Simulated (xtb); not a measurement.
C$_{2}$H$_{7}$Si: ts calculation (part 1 of 2)

System: C$_{2}$H$_{7}$Si, multiplicity 2, SMILES [CH2][SiH2]C.
Method: GFN2-xTB, ALPB solvent acetonitrile (xtb 6.7.1).

The geometry was optimised with GFN2-xTB/ALPB(acetonitrile).

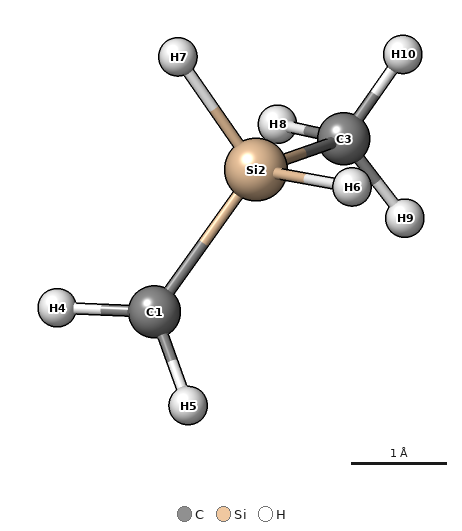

**Figure 1.** The structure as given in the input (ball-and-stick view, seen at a tilt; atoms are numbered from 1 in the order of the input). Bond lengths as drawn: C–H 1.08 to 1.09 Å, C–Si 1.84 to 1.91 Å and H–Si 1.47 Å.

**Input (input.xyz)**
```
10

C     -1.35227800     0.15751400    -1.07861400
Si     0.36097700     0.43901500    -0.45887400
C      0.66595500    -0.49584600     1.18075600
H     -1.60561000    -0.65671300    -1.73487000
H     -2.18013900     0.78721900    -0.80296500
H      0.57859400     1.87340200    -0.20509000
H      1.34194100    -0.04935100    -1.44283900
H      0.52841300    -1.56565200     1.05318600
H     -0.01742600    -0.16107400     1.95572600
H      1.67955400    -0.32850500     1.53359400
```

**File .CHRG**
```
0
```

**File .UHF**
```
1
```

**File b.xyz**
```
10

C     -1.350503     0.151954    -1.057939
Si     0.367252     0.450531    -0.452205
C      0.655123    -0.497872     1.170479
H     -1.875240     0.863429    -1.671051
H     -1.894882    -0.753812    -0.853163
H      0.585902     1.891221    -0.236081
H      1.366198    -0.020950    -1.434693
H      0.503449    -1.564845     1.034501
H     -0.021356    -0.163674     1.952086
H      1.670336    -0.353052     1.529025
```

**File detailed.inp**
```
$path
   nrun=1
   npoint=25
   anopt=3
   kpush=0.001
   kpull=-0.015
   ppull=0.05
   alp=1.2
$end
```

Launch command:
```bash
xtb input.xyz --gfn 2 -I detailed.inp --alpb acetonitrile --path b.xyz -P 1 > run.log 2> xtb.err
```

**Log**
```
* xtb version 6.7.1
   ID    Z sym.   atoms
    1    6 C      1, 3
    2   14 Si     2
    3    1 H      4-10

           -------------------------------------------------
          |                Calculation Setup                |
           -------------------------------------------------

          program call               : xtb input.xyz --gfn 2 -I detailed.inp --alpb acetonitrile --path b.xyz -P 1
          coordinate file            : input.xyz
          omp threads                :                     1

           -------------------------------------------------
          |                 G F N 2 - x T B                 |
           -------------------------------------------------

      * Hamiltonian:
        H0-scaling (s, p, d)           1.850000    2.230000    2.230000
        zeta-weighting                 0.500000
      * Dispersion:
        s8                             2.700000
        a1                             0.520000
        a2                             5.000000
        s9                             5.000000
      * Repulsion:
        kExp                           1.500000    1.000000
        rExp                           1.000000
      * Coulomb:
        alpha                          2.000000
        third order                    shell-resolved
        anisotropic                    true
        a3                             3.000000
        a5                             4.000000
        cn-shift                       1.200000
        cn-exp                         4.000000
        max-rad                        5.000000

      * Solvation model:               ALPB
        Solvent                        acetonitrile
        Parameter file                 internal GFN2-xTB/ALPB
        Dielectric constant                3.7500E+01
        Reference state                gsolv [1 M gas/solution]
        Free energy shift                  5.1987E-03 Eh       3.2622E+00 kcal/mol
        Temperature                        2.9815E+02 K
        Density                            7.8600E-01 kg/L
        Solvent mass                       4.1050E+01 g/mol
        Interaction kernel             P16
        Born radius scaling (c1)           1.7214E+00
        Born radii integrator          GBOBC
        Born offset                        0.0000E+00 a0       0.0000E+00 AA
        H-bond correction              true
        Ion screening                  false
        Surface tension                    1.0000E-05 Eh       1.5569E+01 dyn/cm
        Grid points                               230 per atom

          ...................................................
          :                      SETUP                      :
          :.................................................:
          :  # basis functions                  25          :
          :  # atomic orbitals                  24          :
          :  # shells                           14          :
          :  # electrons                        19          :
          :  max. iterations                   250          :
          :  Hamiltonian                  GFN2-xTB          :
          :  restarted?                      false          :
          :  GBSA solvation                   true          :
          :  PC potential                    false          :
          :  electronic temp.          300.0000000     K    :
          :  accuracy                    1.0000000          :
          :  -> integral cutoff          0.2500000E+02      :
          :  -> integral neglect         0.1000000E-07      :
          :  -> SCF convergence          0.1000000E-05 Eh   :
          :  -> wf. convergence          0.1000000E-03 e    :
          :  Broyden damping             0.4000000          :
          :  net charge                          0          :
          :  unpaired electrons                  1          :
          ...................................................

 iter      E             dE          RMSdq      gap      omega  full diag
   1     -9.5626928 -0.956269E+01  0.475E+00    5.30       0.0  T
   2     -9.6134289 -0.507361E-01  0.218E+00    4.53       1.0  T
   3     -9.6143078 -0.878855E-03  0.154E+00    5.25       1.0  T
   4     -9.6173459 -0.303816E-02  0.700E-01    4.98       1.0  T
   5     -9.6173551 -0.915746E-05  0.388E-01    4.99       1.0  T
   6     -9.6174819 -0.126833E-03  0.193E-01    4.90       1.0  T
   7     -9.6174948 -0.128451E-04  0.824E-02    4.90       1.0  T
   8     -9.6174950 -0.227106E-06  0.377E-02    4.89       1.0  T
   9     -9.6174949  0.107142E-06  0.253E-02    4.89       1.2  T
  10     -9.6174969 -0.197452E-05  0.379E-03    4.90       8.3  T
  11     -9.6174969  0.167056E-07  0.364E-03    4.90       8.7  T
  12     -9.6174969 -0.373837E-07  0.662E-04    4.90      47.8  T
  13     -9.6174969 -0.145759E-08  0.521E-05    4.90     607.5  T

   *** convergence criteria satisfied after 13 iterations ***

         #    Occupation            Energy/Eh            Energy/eV
      -------------------------------------------------------------
         1        2.0000           -0.7143828             -19.4393
       ...           ...                  ...                  ...
         4        2.0000           -0.4717724             -12.8376
         5        2.0000           -0.4663043             -12.6888
         6        2.0000           -0.4646174             -12.6429
         7        2.0000           -0.4172667             -11.3544
         8        2.0000           -0.4153993             -11.3036
         9        2.0000           -0.4046824             -11.0120
        10        1.0000           -0.3368464              -9.1661 (HOMO)
        11                         -0.1569515              -4.2709 (LUMO)
        12                         -0.1474103              -4.0112
        13                         -0.1436357              -3.9085
        14                         -0.0443385              -1.2065
        15                         -0.0159742              -0.4347
       ...                                ...                  ...
        24                          0.6931067              18.8604
      -------------------------------------------------------------
                  HL-Gap            0.1798948 Eh            4.8952 eV
             Fermi-level           -0.3088317 Eh           -8.4037 eV

 SCC (total)                   0 d,  0 h,  0 min,  0.003 sec
 SCC setup                      ...        0 min,  0.000 sec (  5.966%)
 Dispersion                     ...        0 min,  0.000 sec (  0.960%)
 classical contributions        ...        0 min,  0.000 sec (  0.232%)
 integral evaluation            ...        0 min,  0.000 sec ( 13.609%)
 iterations                     ...        0 min,  0.002 sec ( 51.837%)
 molecular gradient             ...        0 min,  0.001 sec ( 25.621%)
 printout                       ...        0 min,  0.000 sec (  1.565%)

         :::::::::::::::::::::::::::::::::::::::::::::::::::::
         ::                     SUMMARY                     ::
         :::::::::::::::::::::::::::::::::::::::::::::::::::::
         :: total energy              -9.482027842342 Eh    ::
         :: total w/o Gsasa/hb        -9.478871301694 Eh    ::
         :: gradient norm              0.000091010436 Eh/a0 ::
         :: HOMO-LUMO gap              4.895186854861 eV    ::
         ::.................................................::
         :: SCC energy                -9.617493117402 Eh    ::
         :: -> isotropic ES            0.013982331212 Eh    ::
         :: -> anisotropic ES          0.004035279698 Eh    ::
         :: -> anisotropic XC          0.008329745328 Eh    ::
         :: -> dispersion             -0.004567665530 Eh    ::
         :: -> Gsolv                  -0.003144913457 Eh    ::
         ::    -> Gelec                0.000011627191 Eh    ::
         ::    -> Gsasa               -0.007710569648 Eh    ::
         ::    -> Ghb                 -0.000644625751 Eh    ::
         ::    -> Gshift               0.005198654751 Eh    ::
         :: repulsion energy           0.135465275061 Eh    ::
         :: add. restraining           0.000000000000 Eh    ::
         :: total charge              -0.000000000000 e     ::
         :::::::::::::::::::::::::::::::::::::::::::::::::::::

           -------------------------------------------------
          |                Property Printout                |
           -------------------------------------------------

    * Orbital Energies and Occupations

         #    Occupation            Energy/Eh            Energy/eV
      -------------------------------------------------------------
         1        2.0000           -0.7143828             -19.4393
         2        2.0000           -0.5667477             -15.4220
         3        2.0000           -0.5460722             -14.8594
         4        2.0000           -0.4717724             -12.8376
         5        2.0000           -0.4663043             -12.6888
         6        2.0000           -0.4646174             -12.6429
         7        2.0000           -0.4172667             -11.3544
         8        2.0000           -0.4153993             -11.3036
         9        2.0000           -0.4046824             -11.0120
        10        1.0000           -0.3368464              -9.1661 (HOMO)
        11                         -0.1569515              -4.2709 (LUMO)
        12                         -0.1474103              -4.0112
        13                         -0.1436357              -3.9085
        14                         -0.0443385              -1.2065
        15                         -0.0159742              -0.4347
        16                          0.1481268               4.0307
        17                          0.1998786               5.4390
        18                          0.2276475               6.1946
        19                          0.2306513               6.2763
        20                          0.2896252               7.8811
        21                          0.3192491               8.6872
       ...                                ...                  ...
        24                          0.6931067              18.8604
      -------------------------------------------------------------
                  HL-Gap            0.1798948 Eh            4.8952 eV
             Fermi-level           -0.3088317 Eh           -8.4037 eV

     #   Z          covCN         q      C6AA      α(0)
     1   6 C        2.733    -0.188    32.916     9.393
     2  14 Si       3.585     0.435    99.959    19.216
     3   6 C        3.648    -0.193    24.676     7.137
     4   1 H        0.926     0.052     2.297     2.370
     5   1 H        0.926     0.052     2.297     2.370
     6   1 H        0.916    -0.111     5.963     3.819
     7   1 H        0.916    -0.111     5.964     3.820
     8   1 H        0.925     0.022     2.703     2.571
     9   1 H        0.925     0.022     2.703     2.571
    10   1 H        0.925     0.021     2.723     2.580

 Mol. C6AA /au·bohr⁶  :       1112.574352
 Mol. C8AA /au·bohr⁸  :      34403.371675
 Mol. α(0) /au        :         55.848359

Wiberg/Mayer (AO) data.
largest (>0.10) Wiberg bond orders for each atom

 ---------------------------------------------------------------------------
     #   Z sym  total        # sym  WBO       # sym  WBO       # sym  WBO
 ---------------------------------------------------------------------------
     1   6 C    3.259 --     2 Si   1.122     4 H    0.987     5 H    0.987
     2  14 Si   3.779 --     1 C    1.122     7 H    0.882     6 H    0.882
                             3 C    0.865
     3   6 C    3.976 --     8 H    0.993     9 H    0.993    10 H    0.992
                             2 Si   0.865
     4   1 H    0.997 --     1 C    0.987
     5   1 H    0.997 --     1 C    0.987
     6   1 H    0.988 --     2 Si   0.882
     7   1 H    0.988 --     2 Si   0.882
     8   1 H    1.000 --     3 C    0.993
     9   1 H    1.000 --     3 C    0.993
    10   1 H    1.000 --     3 C    0.992
 ---------------------------------------------------------------------------
```

Timing: the xtb run behind this (10 atoms in its input) took 0.4 s of wall time on one thread of Intel Xeon 6975P-C (Granite Rapids). The host was shared with other jobs.
